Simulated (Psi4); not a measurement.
# UM06-2X/aug-cc-pVDZ run of C2H2F (SMILES C=[C]F)

Aim: the vertical ionisation energy of C2H2F at UM06-2X/aug-cc-pVDZ, from 2 runs. 

The results are computed with Psi4 1.11.

1 further run of the same task is left out (set aside as unsound or not needed).

### 1 The system as given

C2H2F: 5 atoms, total charge 0, spin state doublet. SMILES: `C=[C]F`. The shape is that of a PBE0-D4/def2-TZVP optimisation.

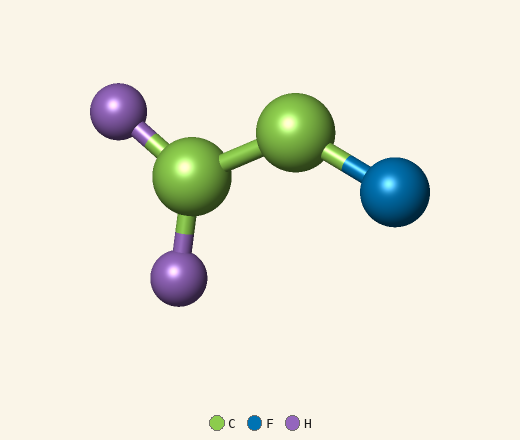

The structure, seen from a chosen angle (carbon green, fluorine blue, hydrogen purple).

### 2 Energy and forces at UM06-2X/aug-cc-pVDZ

The input, job.inp:

```
memory 1.6 GB

molecule system {
  0 2
  C      0.488200    -0.200400     0.008400
  C     -0.592700     0.393700     0.447100
  F     -1.725600     0.629500    -0.148900
  H      0.534700    -0.590400    -1.005400
  H      1.345200    -0.306200     0.657500
  symmetry c1
}

set basis aug-cc-pVDZ
set reference uks
set puream true
set e_convergence 1e-09
set d_convergence 1e-08
set scf_type pk
set dft_radial_points 99
set dft_spherical_points 590
set maxiter 200

E, wfn = gradient('m06-2x', return_wfn=True)
oeprop(wfn, 'MAYER_INDICES', 'WIBERG_LOWDIN_INDICES', 'QUADRUPOLE', title='M06-2X')
```

Launch:

```sh
psi4 -n 1 job.inp job.out
```

job.out:

```text
[...]
  Running in c1 symmetry.
[...]
  Nuclear repulsion =   60.961139739115154
[...]
  Multiplicity = 2
[...]
  Nalpha       = 12
  Nbeta        = 11
[...]
    Number of basis functions: 87
[...]
   @UKS iter   1:  -176.92411221094230   -3.94283e-01   6.45564e-03 DIIS/ADIIS
[...]
   @UKS iter  13:  -177.09113156500328   -2.90186e-11   9.65078e-09 DIIS
[...]
   @S^2 Observed:                7.628154172E-01
[...]
    Orbital Energies [Eh]
    ---------------------
    Alpha Occupied:
       1A    -25.320401     2A    -10.667708     3A    -10.562590
       4A     -1.426482     5A     -0.888305     6A     -0.723773
       7A     -0.618110     8A     -0.602457     9A     -0.580344
      10A     -0.504313    11A     -0.345830    12A     -0.332863
    Alpha Virtual:
      13A      0.002344    14A      0.020196    15A      0.028908
      16A      0.030760    17A      0.065552    18A      0.068410
      19A      0.078728    20A      0.109860    21A      0.126085
      22A      0.133349    23A      0.168963    24A      0.182506
      25A      0.205842    26A      0.222190    27A      0.229253
[...]
  @UKS Final Energy:  -177.09113156500328
   => Energetics <=
    Nuclear Repulsion Energy =             60.9611397391151542
    One-Electron Energy =                -362.7287713906874842
    Two-Electron Energy =                 135.2091352254100229
    DFT Exchange-Correlation Energy =     -10.5326351388409627
    Empirical Dispersion Energy =           0.0000000000000000
    VV10 Nonlocal Energy =                  0.0000000000000000
    Total Energy =                       -177.0911315650032805
[...]
  -Total Gradient:
     Atom            X                  Y                   Z
    ------   -----------------  -----------------  -----------------
       1       -0.004946145885     0.003337717953     0.003708771599
       2       -0.001671496080    -0.002951429049    -0.009900740694
       3        0.008991188247    -0.001492340065     0.005774175369
       4        0.000236298600     0.001022582032     0.003043171154
       5       -0.002611505428     0.000098133679    -0.002587133691
[...]
 Multipole Moments:
 ------------------------------------------------------------------------------------
     Multipole            Electronic (a.u.)      Nuclear  (a.u.)        Total (a.u.)
 ------------------------------------------------------------------------------------
 L = 1.  Multiply by 2.5417464519 to convert [e a0] to [Debye]
 Dipole X            :         -3.6804844            4.0554146            0.3749302
 Dipole Y            :          1.5335225           -1.7111878           -0.1776653
 Dipole Z            :          0.1583158           -0.2330006           -0.0746848
 Magnitude           :                                                    0.4215631
 L = 2.  Multiply by 1.3450342976 to convert [e a0^2] to [Debye ang]
 Quadrupole XX       :        -97.0287592           84.8836558          -12.1451035
 Quadrupole XY       :         31.0938058          -31.7655036           -0.6716978
[...]
```

Wall time 1.8 min (1 thread of AMD EPYC 7R43 (Zen 3), shared host); peak memory 0.91 GiB.

### 3 The singlet cation: the energy at M06-2X/aug-cc-pVDZ

The input, calc.in:

```
memory 1600 mb

molecule {
  1 1
  C      0.488200    -0.200400     0.008400
  C     -0.592700     0.393700     0.447100
  F     -1.725600     0.629500    -0.148900
  H      0.534700    -0.590400    -1.005400
  H      1.345200    -0.306200     0.657500
  units angstrom
  symmetry c1
  no_reorient
  no_com
}

set puream true
set e_convergence 1e-09
set d_convergence 1e-08
set scf_type pk
set dft_radial_points 99
set dft_spherical_points 590

result, w = energy('m06-2x/aug-cc-pVDZ', return_wfn=True)
oeprop(w, 'MAYER_INDICES', 'LOWDIN_CHARGES', 'DIPOLE')
```

Launch:

```sh
psi4 -i calc.in -o calc.out -n 1
```

calc.out:

```text
[...]
  Running in c1 symmetry.
[...]
  Nuclear repulsion =   60.961139739115154
[...]
  Multiplicity = 1
[...]
  Nalpha       = 11
  Nbeta        = 11
[...]
    Number of basis functions: 87
[...]
   @RKS iter   1:  -176.50990206892186    1.99267e-02   6.87623e-03 DIIS/ADIIS
[...]
   @RKS iter  12:  -176.70350866939049   -1.78488e-11   7.50318e-09 DIIS
[...]
    Orbital Energies [Eh]
    ---------------------
    Doubly Occupied:
       1A    -25.659639     2A    -11.058031     3A    -10.887684
       4A     -1.740781     5A     -1.198290     6A     -1.023724
       7A     -0.910991     8A     -0.907451     9A     -0.873026
      10A     -0.789445    11A     -0.651545
[...]
  @RKS Final Energy:  -176.70350866939049
   => Energetics <=
    Nuclear Repulsion Energy =             60.9611397391151542
    One-Electron Energy =                -355.3713147920725532
    Two-Electron Energy =                 128.0520902726868258
    DFT Exchange-Correlation Energy =     -10.3454238891199140
    Empirical Dispersion Energy =           0.0000000000000000
    VV10 Nonlocal Energy =                  0.0000000000000000
    Total Energy =                       -176.7035086693904873
[...]
 Multipole Moments:
 ------------------------------------------------------------------------------------
     Multipole            Electronic (a.u.)      Nuclear  (a.u.)        Total (a.u.)
 ------------------------------------------------------------------------------------
 L = 1.  Multiply by 2.5417464519 to convert [e a0] to [Debye]
 Dipole X            :         26.7927331          -26.9805648           -0.1878316
 Dipole Y            :        -10.9986170           11.2036193            0.2050023
 Dipole Z            :         -1.5807412            1.9747638            0.3940226
 Magnitude           :                                                    0.4822453
[...]
```

Run time: 59 s. Hardware: 1 thread of AMD EPYC 7R43 (Zen 3), shared host; peak memory 0.91 GiB.

### 4 Summary of results

Level: UM06-2X/aug-cc-pVDZ.

```
                                          quantity          value
                       doublet C2H2F: total energy  -177.09113 Eh
                      doublet C2H2F: dipole moment         1.07 D
 doublet C2H2F: HOMO energy (highest over α and β)       -9.06 eV
  doublet C2H2F: LUMO energy (lowest over α and β)       -1.70 eV
                               doublet C2H2F: ⟨S²⟩          0.763
           doublet C2H2F: largest force on an atom     0.555 eV/Å
                      singlet cation: total energy  -176.70351 Eh
                       singlet cation: HOMO energy      -17.73 eV
                       singlet cation: LUMO energy      -11.90 eV
                     singlet cation: HOMO–LUMO gap        5.83 eV
vertical ionisation energy (to the singlet cation)      10.548 eV
```

In words: Removing an electron at fixed nuclei costs 10.55 eV (243 kcal/mol). The largest force (doublet C2H2F) is 0.55 eV/Å: the shape isn't a stationary point for this species at this level. Only the singlet of the ionised species was computed; a triplet could lie lower.
